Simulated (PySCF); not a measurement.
**SiH$_{4}$O$_{4}$: geometry relaxation**

SiH$_{4}$O$_{4}$, SMILES O[Si](O)(O)O, computed with PBE0-D3(BJ)/def2-SVP geometry optimisation, gas phase (PySCF 2.14.0).

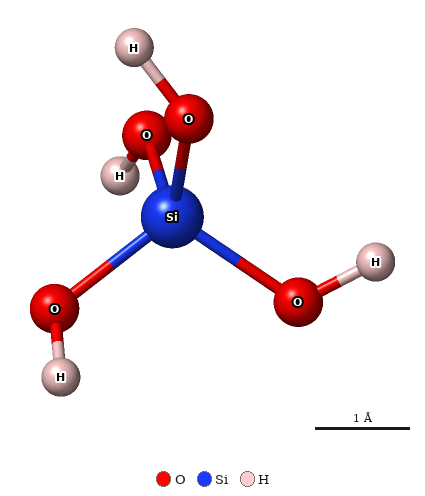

Fig. 1: The starting structure (ball-and-stick view, seen at a tilt). Bond lengths as drawn: H–O 0.93 to 0.97 Å and O–Si 1.61 to 1.63 Å.

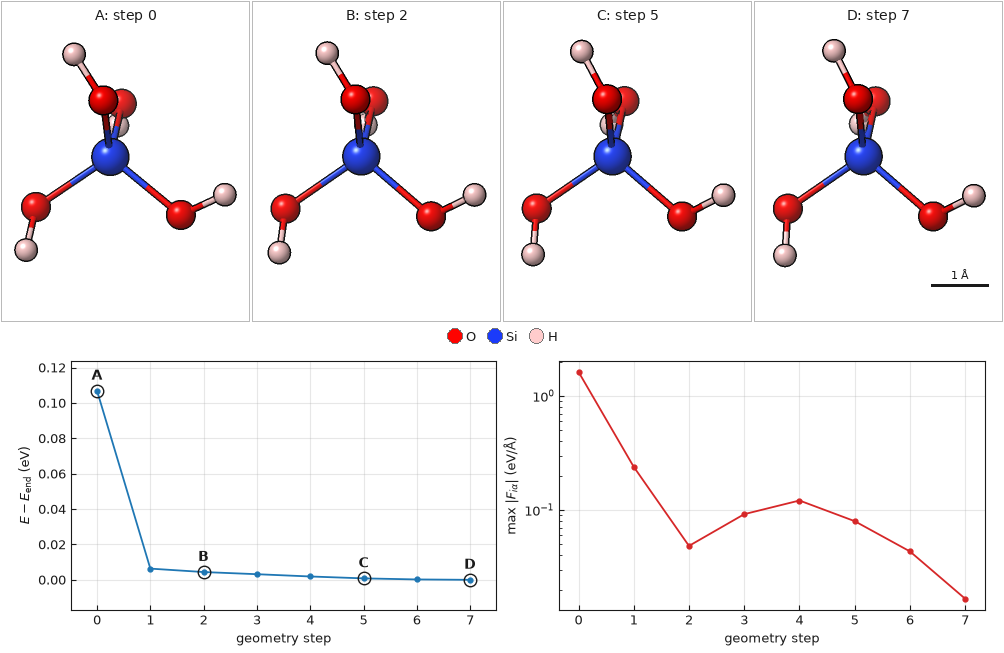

Fig. 2: Frames of the relaxation (ball-and-stick view, seen at a tilt) above the curves, on which the letters mark them (steps are counted from 0).

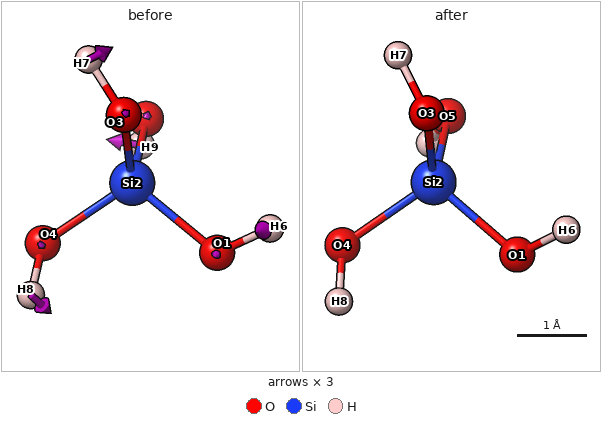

Fig. 3: Before (left) and after (right) the relaxation, at one scale (ball-and-stick view, seen at a tilt). The pink arrows give the displacements, magnified 3 times. H9 moves most after the best rigid fit: 0.17 Å. Largest moves by element: H 0.17 Å, O 0.04 Å, Si 0.01 Å. Distances before and after: Si2–O4 1.606 → 1.648 Å, O5–H9 0.927 → 0.962 Å, O1–Si2 1.633 → 1.648 Å, O1–H6 0.947 → 0.962 Å. Among the angles that change: Si2–O5–H9 119.0° → 114.7°, Si2–O3–H7 118.0° → 115.0°, Si2–O4–H8 117.3° → 114.9°. The energy falls by 0.107 eV in 7 geometry steps. The largest force component goes from 1.6 to 0.017 eV/Å. (Atoms are counted from 1 in the order of the input.)

These pictures come from the run below.

**Input**
```
{"job": {"xc": "PBE0", "basis": "def2-SVP", "d3": "d3bj", "grid": 2, "kind": "geom", "shake": 0.01}, "charge": 0, "multiplicity": 1}
O     -0.596385    -1.025983     1.125432
Si    -0.005069    -0.004449    -0.002631
O     -0.183122     1.505354     0.574202
O     -0.764345    -0.297977    -1.386864
O      1.576884    -0.212701    -0.333395
H     -0.418663    -0.828449     2.034539
H      0.320815     2.211720     0.154451
H     -1.725867    -0.416276    -1.350951
H      1.839999    -0.954386    -0.823332
```

The first line tells a small driver script what to run in PySCF; the rest is the geometry in Å.

Launch command:
```bash
OMP_NUM_THREADS=1 python <driver script> task.json out
```

**What the program printed**
```
step   0  E = -592.22323560  max force = 0.031615
step   1  E = -592.22693163  max force = 0.004650
step   2  E = -592.22700285  max force = 0.000943
step   3  E = -592.22704779  max force = 0.001790
step   4  E = -592.22709514  max force = 0.002357
step   5  E = -592.22713444  max force = 0.001554
step   6  E = -592.22715673  max force = 0.000843
step   7  E = -592.22716474  max force = 0.000324
optimisation converged
```

**Trajectory as extended XYZ (Å, eV, eV/Å), 8 frames, from step=0 to step=7**
```
9
Properties=species:S:1:pos:R:3:forces:R:3 step=0 energy=-16115.21507
O    -0.5964   -1.0260    1.1254   -0.4316  -0.4693  -0.3936
Si   -0.0051   -0.0044   -0.0026    0.6317  -0.0599   0.6211
O    -0.1831    1.5053    0.5742   -0.0148   0.8257   0.2976
O    -0.7643   -0.2980   -1.3869   -1.3875  -0.3791  -1.2486
O     1.5769   -0.2127   -0.3334    0.1708   1.6257   1.0779
H    -0.4187   -0.8285    2.0345    0.1438   0.1954   0.7093
H     0.3208    2.2117    0.1545   -0.0729  -0.1877   0.0579
H    -1.7259   -0.4163   -1.3510    0.4570   0.0408  -0.0397
H     1.8400   -0.9544   -0.8233    0.5035  -1.5917  -1.0818
9
Properties=species:S:1:pos:R:3:forces:R:3 step=1 energy=-16115.31565
O    -0.6385   -1.0429    1.1071    0.0287  -0.0164   0.0709
Si    0.0001   -0.0176   -0.0136   -0.1129   0.0373   0.0600
O    -0.1856    1.5037    0.5934   -0.0449  -0.0661   0.0209
O    -0.7994   -0.3229   -1.4212    0.2391   0.0467  -0.0536
O     1.6069   -0.2008   -0.3181    0.0474  -0.0394  -0.0307
H    -0.4690   -0.8174    2.0277   -0.0120   0.0089  -0.0831
H     0.3419    2.1889    0.1764    0.0574   0.0388  -0.0283
H    -1.7417   -0.4770   -1.3428   -0.1674  -0.0453   0.0446
H     1.8551   -0.9557   -0.8602   -0.0354   0.0355  -0.0006
9
Properties=species:S:1:pos:R:3:forces:R:3 step=2 energy=-16115.31759
O    -0.6386   -1.0456    1.1076    0.0064  -0.0159   0.0004
Si   -0.0025   -0.0164   -0.0105   -0.0323   0.0183   0.0245
O    -0.1872    1.5037    0.5978   -0.0177  -0.0048   0.0023
O    -0.7917   -0.3218   -1.4233    0.0030   0.0122  -0.0338
O     1.6041   -0.1989   -0.3187    0.0485  -0.0102   0.0099
H    -0.4720   -0.8144    2.0259   -0.0064   0.0162  -0.0002
H     0.3482    2.1865    0.1838    0.0160  -0.0101   0.0035
H    -1.7356   -0.4862   -1.3440    0.0021  -0.0164   0.0132
H     1.8452   -0.9487   -0.8699   -0.0196   0.0107  -0.0197
9
Properties=species:S:1:pos:R:3:forces:R:3 step=3 energy=-16115.31881
O    -0.6397   -1.0486    1.1062   -0.0015  -0.0143  -0.0251
Si   -0.0038   -0.0155   -0.0083    0.0302  -0.0110  -0.0123
O    -0.1895    1.5016    0.6055   -0.0013   0.0317  -0.0084
O    -0.7850   -0.3196   -1.4261   -0.0920  -0.0015  -0.0039
O     1.6038   -0.1958   -0.3190    0.0170   0.0076   0.0372
H    -0.4817   -0.8084    2.0232   -0.0080   0.0129   0.0321
H     0.3576    2.1805    0.1990   -0.0036  -0.0191   0.0187
H    -1.7270   -0.5007   -1.3443    0.0619  -0.0028  -0.0077
H     1.8352   -0.9352   -0.8876   -0.0026  -0.0033  -0.0306
9
Properties=species:S:1:pos:R:3:forces:R:3 step=4 energy=-16115.32010
O    -0.6420   -1.0539    1.1020    0.0021  -0.0044  -0.0272
Si   -0.0039   -0.0151   -0.0061    0.0685  -0.0297  -0.0427
O    -0.1915    1.4974    0.6177    0.0134   0.0474  -0.0196
O    -0.7783   -0.3158   -1.4293   -0.1212  -0.0073   0.0303
O     1.6054   -0.1909   -0.3187   -0.0275   0.0070   0.0450
H    -0.5029   -0.8006    2.0187   -0.0120   0.0022   0.0371
H     0.3734    2.1714    0.2269   -0.0179  -0.0181   0.0276
H    -1.7148   -0.5251   -1.3439    0.0800   0.0073  -0.0219
H     1.8244   -0.9093   -0.9186    0.0146  -0.0043  -0.0286
9
Properties=species:S:1:pos:R:3:forces:R:3 step=5 energy=-16115.32117
O    -0.6445   -1.0607    1.0959    0.0116   0.0086  -0.0127
Si   -0.0027   -0.0155   -0.0046    0.0622  -0.0265  -0.0439
O    -0.1924    1.4924    0.6307    0.0160   0.0320  -0.0237
O    -0.7743   -0.3107   -1.4314   -0.0799  -0.0025   0.0444
O     1.6079   -0.1862   -0.3178   -0.0539  -0.0073   0.0269
H    -0.5310   -0.7954    2.0131   -0.0124  -0.0087   0.0194
H     0.3912    2.1624    0.2613   -0.0188  -0.0087   0.0238
H    -1.7023   -0.5525   -1.3439    0.0527   0.0088  -0.0219
H     1.8179   -0.8755   -0.9546    0.0226   0.0044  -0.0123
9
Properties=species:S:1:pos:R:3:forces:R:3 step=6 energy=-16115.32177
O    -0.6452   -1.0664    1.0904    0.0150   0.0126   0.0022
Si   -0.0012   -0.0163   -0.0045    0.0251  -0.0098  -0.0201
O    -0.1929    1.4886    0.6390    0.0070   0.0043  -0.0174
O    -0.7742   -0.3058   -1.4319   -0.0149   0.0070   0.0296
O     1.6095   -0.1837   -0.3168   -0.0434  -0.0162   0.0015
H    -0.5523   -0.7964    2.0089   -0.0072  -0.0114  -0.0014
H     0.4020    2.1576    0.2872   -0.0084   0.0010   0.0119
H    -1.6951   -0.5699   -1.3449    0.0098   0.0021  -0.0106
H     1.8192   -0.8493   -0.9788    0.0169   0.0104   0.0043
9
Properties=species:S:1:pos:R:3:forces:R:3 step=7 energy=-16115.32199
O    -0.6442   -1.0699    1.0873    0.0095   0.0069   0.0053
Si   -0.0006   -0.0169   -0.0050   -0.0031   0.0023   0.0013
O    -0.1940    1.4866    0.6418   -0.0010  -0.0096  -0.0069
O    -0.7755   -0.3021   -1.4317    0.0167   0.0086   0.0077
O     1.6096   -0.1829   -0.3160   -0.0163  -0.0116  -0.0092
H    -0.5596   -0.8015    2.0070   -0.0015  -0.0067  -0.0084
H     0.4035    2.1573    0.2984    0.0005   0.0040   0.0027
H    -1.6939   -0.5736   -1.3469   -0.0110  -0.0023  -0.0010
H     1.8244   -0.8386   -0.9862    0.0062   0.0083   0.0085
```

**Key numbers**

| quantity | value |
| --- | --- |
| outcome | converged |
| total energy | −592.227165 hartree |
| dipole moment | 0.04 D |
| point group | S4 |
| hardware | 1 CPU thread, shared host |
| wall time | 41 s |
| peak memory | 0.49 GiB |

Hardware: one thread of Arm Neoverse V1. The machine was shared with other jobs.
